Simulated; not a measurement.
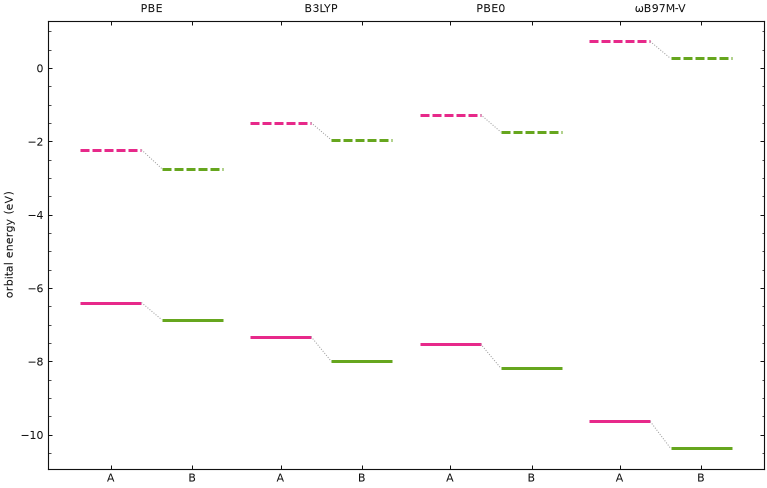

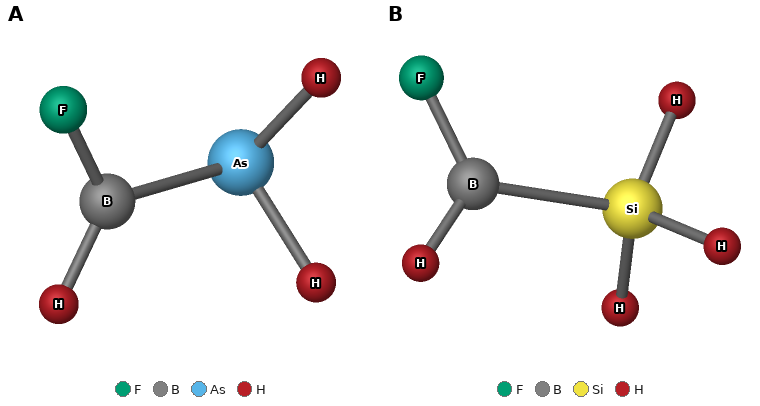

One change: A, BAsH₃F (SMILES FB[AsH2]), becomes B, BSiH₄F (SMILES FB[SiH3]). AsH₂ on B is replaced by SiH₃. HOMO (solid) and LUMO (dashed) computed in def2-TZVPP at PBE0-D4/def2-TZVP geometries, both minima by their frequencies, gas phase. Empty levels above zero depend strongly on the basis.

**What does the change do to HOMO and LUMO?**

PBE: the HOMO falls by 0.47 eV, the LUMO falls by 0.51 eV, and the separation goes from 4.17 to 4.12 eV. B3LYP: the HOMO falls by 0.68 eV, the LUMO falls by 0.47 eV, and the separation goes from 5.84 to 6.04 eV. PBE0: the HOMO falls by 0.66 eV, the LUMO falls by 0.48 eV, and the separation goes from 6.26 to 6.44 eV. ωB97M-V: the HOMO falls by 0.73 eV, the LUMO falls by 0.47 eV, and the separation goes from 10.36 to 10.63 eV.

**Do the functionals agree on the effect?**

They agree on the direction for both levels; the HOMO shift lies between −0.73 and −0.47 eV and the LUMO shift between −0.51 and −0.47 eV, while the separations themselves differ by up to 6.5 eV between functionals.
